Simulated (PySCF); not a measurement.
## Electronic structure of C₇H₁₃BSi (SMILES BC/C(C)=C/C#CC[SiH3]) in real space

```yaml
atoms:
  - { symbol: B, position_ang: [-3.1085, -1.3495, 0.3944] }
  - { symbol: C, position_ang: [-3.1986, 0.2188, 0.4065] }
  - { symbol: C, position_ang: [-1.7385, 0.1573, 0.0661] }
  - { symbol: C, position_ang: [-1.3470, 0.4268, -1.3545] }
  - { symbol: C, position_ang: [-0.8247, -0.1620, 1.0089] }
  - { symbol: C, position_ang: [0.5520, -0.2886, 0.7653] }
  - { symbol: C, position_ang: [1.7358, -0.4266, 0.5775] }
  - { symbol: C, position_ang: [3.1487, -0.5497, 0.3357] }
  - { symbol: Si, position_ang: [3.8652, 1.0634, -0.4071] }
  - { symbol: H, position_ang: [-3.0084, -1.9391, 1.3999] }
  - { symbol: H, position_ang: [-3.1589, -1.9382, -0.6171] }
  - { symbol: H, position_ang: [-3.7629, 0.7211, -0.3726] }
  - { symbol: H, position_ang: [-3.3879, 0.6934, 1.3653] }
  - { symbol: H, position_ang: [-0.3221, 0.1136, -1.5436] }
  - { symbol: H, position_ang: [-2.0129, -0.0905, -2.0419] }
  - { symbol: H, position_ang: [-1.4245, 1.4966, -1.5572] }
  - { symbol: H, position_ang: [-1.1321, -0.3053, 2.0369] }
  - { symbol: H, position_ang: [3.6553, -0.7918, 1.2733] }
  - { symbol: H, position_ang: [3.3231, -1.3802, -0.3534] }
  - { symbol: H, position_ang: [3.1972, 1.3347, -1.6806] }
  - { symbol: H, position_ang: [3.6399, 2.1642, 0.5292] }
  - { symbol: H, position_ang: [5.2993, 0.8510, -0.6172] }
```

Geometry: GFN2-xTB.

The calculation used PBE0/pcSseg-1, SCF density, gas phase, non-relativistic in PySCF.

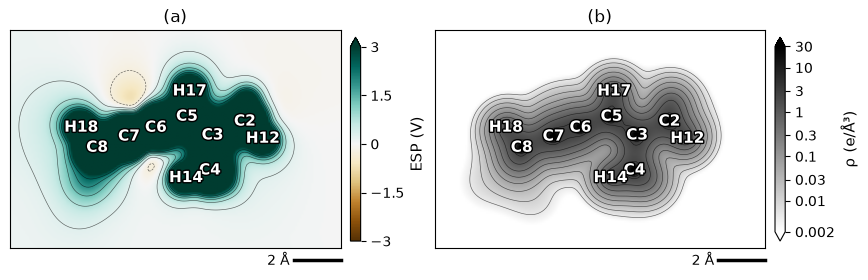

Figure 1. (a) electrostatic potential; (b) electron density on the plane of atoms C3, C5 and H17.

Q: Read the bonding off the picture.

A:
- The plane passes through C and H nuclei.
- C–C (1.21 Å): the density is about 2.7 e/Å³ at the midpoint.
- C–H (1.08 Å): ρ is about 2 e/Å³ halfway.
- C–C (1.35 Å): ρ at the midpoint is about 2.2 e/Å³.
- In this plane, outside the dense part of the molecule, the potential is most negative (−0.7 V) near C7.

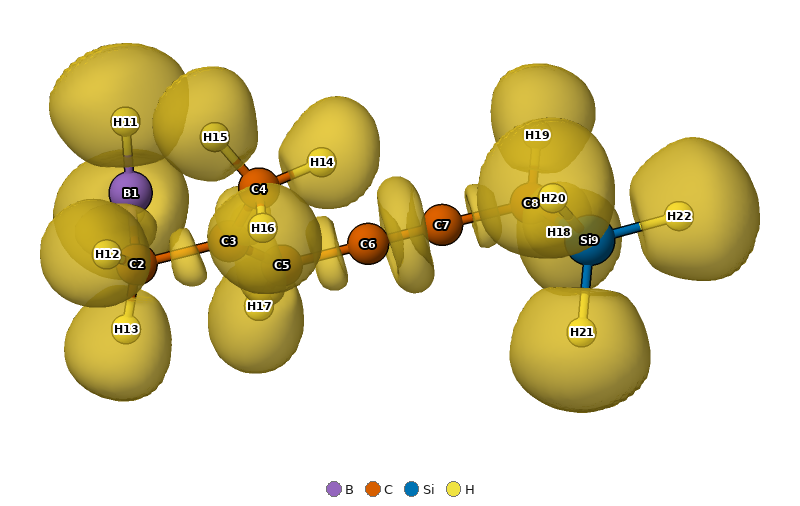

Figure 2. Isosurface of the electron localisation function at 0.8 (yellow), seen from one side. Core shells and regions of very low density are left out.

Q: What do the ELF domains correspond to?

A: At this value the surface marks out one region between bonded B–C atoms (shared pairs), six regions between bonded C–C atoms (shared pairs), one region between bonded C–Si atoms (shared pairs) and 13 regions around hydrogen nuclei. Along the contacts the grid gives the following. C–C (1.21 Å): the ELF peaks at about 0.85 between the atoms; a multiple bond. C–B (1.57 Å): the ELF peaks at about 0.95 between the atoms (a shared electron pair).

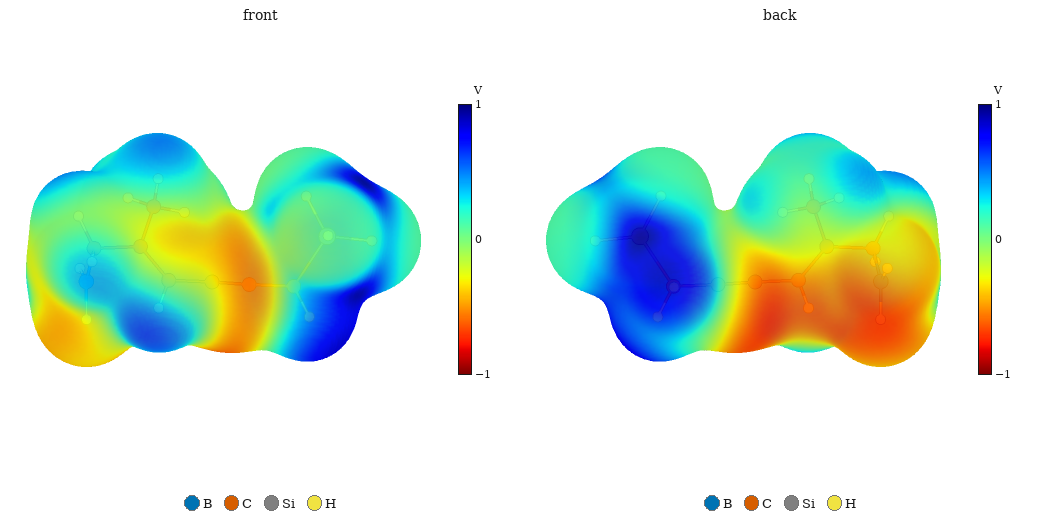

Figure 3. The electrostatic potential painted on the density surface at 0.001 e/bohr³, seen from the front and from behind; the colour scale runs from red (negative) to blue (positive).

Q: Which sites attract a positive test charge, and which a negative one?

A: A positive charge is drawn to the negative regions and a negative charge to the positive ones. The most negative region (about −0.7 V, or −16 kcal/mol for a unit charge) lies over C6 and C7, the most positive (about +0.9 V, or +21 kcal/mol for a unit charge) over Si9 and H19.

Q: How polar is the molecule by this calculation?

A: Its dipole moment is 2.10 D.

Run time: the PBE0/pcSseg-1 NMR shielding run behind this (22 atoms in its input) took 1.8 min (wall time) on one thread of Arm Neoverse N1, with a peak memory of 1 GiB. The host was shared with other jobs.
